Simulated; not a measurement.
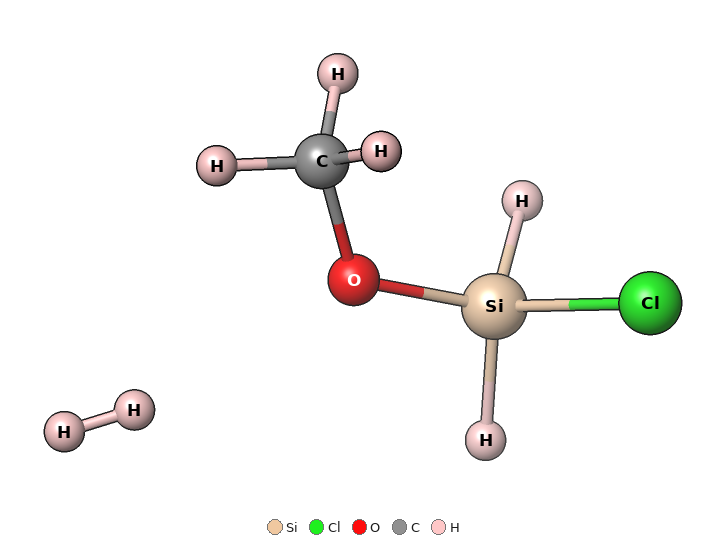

Distant atoms are faded towards the background colour. The computed structure is the end point of a PBE0-D4/def2-TZVP optimisation.

**Which symmetry elements does this geometry have?**

It has no symmetry element but the identity, so the point group is C1. The group has 1 operation. The geometry is chiral, and symmetry allows a dipole moment.

The PBE0-D4/def2-TZVP run behind this (11 atoms in its input) took 5.7 min of wall time on 4 threads of AMD EPYC 7R43. The host was shared, and the program was a development build.
